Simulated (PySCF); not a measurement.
# NMR shielding calculation of C3H3FO2

C3H3FO2, computed with GIAO PBE0/pcSseg-1 NMR shielding, non-relativistic, IEF-PCM chloroform (PySCF 2.14.0).

The geometry comes from this level: PBE0-D3(BJ)/def2-SVP. Figures and captions count atoms from 1; the log counts them from 0 in places.

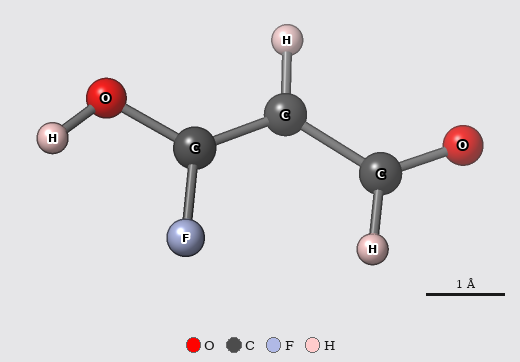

Figure 1. The input geometry (ball-and-stick view, seen at an oblique angle).

Input file
```
{"job": {"kind": "nmr", "xc": "PBE0", "basis": "pcSseg-1", "solvent": "chloroform", "scf": {"conv": 1e-07}, "pop": false}, "charge": 0, "multiplicity": 1}
O     -2.618138    -0.558302     0.470306
C     -1.607439    -0.181008    -0.075329
C     -0.279885    -0.268361     0.517029
C      0.825838     0.160634    -0.116431
O      2.050819     0.108089     0.368496
F      0.781953     0.694214    -1.329363
H     -1.640909     0.270487    -1.098925
H     -0.169612    -0.697142     1.513513
H      2.670935     0.477383    -0.274474
```

The first line tells a small driver script what to run in PySCF; the rest is the geometry in Å.

Hardware: 1 CPU thread, shared host.

Launched with:
```bash
OMP_NUM_THREADS=1 python <driver script> task.json out
```

Output
```
final grid: 83760 points
cycle   1  E = -365.7746029743  dE =  1.136e+00  |g| = 1.019e+00  |ddm| = 2.762e+00
cycle   2  E = -365.2846244301  dE =  4.900e-01  |g| = 1.864e+00  |ddm| = 2.919e+00
cycle   3  E = -365.9625193195  dE = -6.779e-01  |g| = 2.323e-01  |ddm| = 2.358e+00
cycle   4  E = -365.9711628906  dE = -8.644e-03  |g| = 9.922e-02  |ddm| = 2.346e-01
cycle   5  E = -365.9727431800  dE = -1.580e-03  |g| = 1.933e-02  |ddm| = 7.042e-02
cycle   6  E = -365.9728193482  dE = -7.617e-05  |g| = 5.789e-03  |ddm| = 1.679e-02
cycle   7  E = -365.9728248770  dE = -5.529e-06  |g| = 1.977e-03  |ddm| = 4.374e-03
cycle   8  E = -365.9728255323  dE = -6.553e-07  |g| = 6.413e-04  |ddm| = 2.197e-03
cycle   9  E = -365.9728256123  dE = -8.002e-08  |g| = 1.901e-04  |ddm| = 9.720e-04
converged SCF energy = -365.9728256123

GIAO shielding tensors (ppm)
atom      isotropic    diamagn.    paramagn.     s11        s22        s33       span
  0 O     -273.445     396.904    -670.350   -847.887   -350.089    377.640   1225.526
  1 C       -5.732     246.331    -252.064    -94.186    -24.019    101.007    195.193
  2 C       95.473     256.550    -161.076     45.913     99.339    141.168     95.256
  3 C        7.321     250.271    -242.950    -82.006     39.107     64.863    146.869
  4 O      187.193     389.322    -202.129    136.332    193.133    232.114     95.781
  5 F      242.294     475.432    -233.138    149.551    281.259    296.072    146.520
  6 H       21.521      27.922      -6.401     18.919     21.192     24.452      5.533
  7 H       26.313      30.478      -4.164     23.970     26.369     28.600      4.630
  8 H       25.904      29.091      -3.188     19.675     23.098     34.938     15.263
```

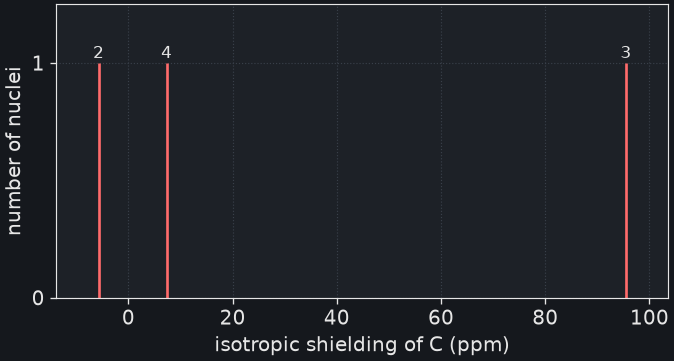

Figure 2. Isotropic shieldings of the carbon nuclei in this fixed geometry, labelled by atom number; shielding grows to the right, so chemical shift grows to the left. The least shielded is C2 (−5.7 ppm), the most shielded C3 (95.5 ppm).

Results in brief

- outcome: converged
- total energy: −365.972826 hartree
- HOMO: −7.45 eV
- LUMO: −1.21 eV
- dipole moment: 6.20 D
- isotropic shielding, O: −273.4 to 187.2 ppm
- isotropic shielding, C: −5.7 to 95.5 ppm
- isotropic shielding, F: 242.3 ppm
- isotropic shielding, H: 21.5 to 26.3 ppm
- wall time: 6.1 s
- peak memory: 0.6 GiB

Hardware: one thread of Intel Xeon Platinum 8488C. The machine was shared with other jobs.
